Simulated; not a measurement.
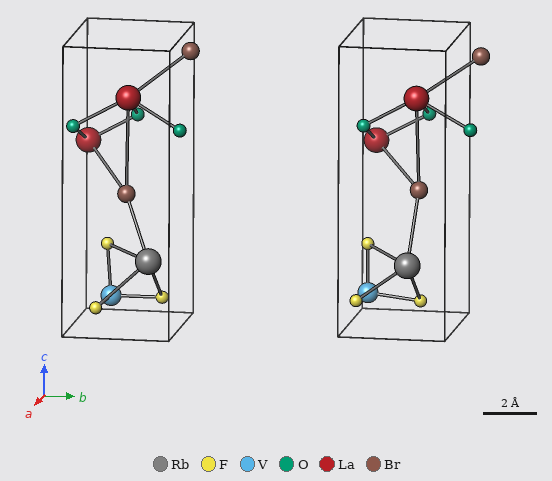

Two geometries of an interface cell of composition RbLa2VBr2O2F3, drawn at one scale. One is the start of a relaxation, the other its converged end. The picture is a ball-and-stick view of the cell of the calculation, seen slightly off an axis.

Method: DFT, PAW plane waves, r2SCAN. Set-up: plane-wave cutoff 500 eV; k-point mesh 5 × 4 × 2; occupations gaussian; smearing width 0.0244 eV; mesh shifted by (0.5, 0, 0); collinear spin; atoms relaxed in a fixed cell; force threshold 0.03 eV/Å; at most 60 steps.

Q: Which of the two is the end point?

A: The right one is the relaxed one. The start is a stack structure. The energy falls by 1.322 eV per cell of the calculation in 8 accepted moves (9 points after the start). The largest force component goes from 2.2 to 0.021 eV/Å. 1 step only repeated the SCF at the same geometry. The atom that moves furthest is the V atom (0.76 Å along −b). By element the largest moves are V 0.76 Å, F 0.69 Å, Rb 0.68 Å, Br 0.65 Å, O 0.61 Å, La 0.47 Å. The lattice vectors keep their values. Some distances before and after: Br–Rb 4.053 → 5.288 Å, Br–Rb 4.204 → 4.578 Å, F–La 3.749 → 3.385 Å, Rb–V 3.575 → 3.293 Å. Bonds break: Br–Rb (4.05 → 5.29 Å). Among the angles between lasting bonds that change: F–V–Br 119.4° → 89.2°, V–Br–La 158.4° → 131.7°, F–V–Br 57.8° → 84.1°. The run took 16 min on 2 threads of Arm Neoverse V1, on a shared host, peak memory 1.3 GiB.
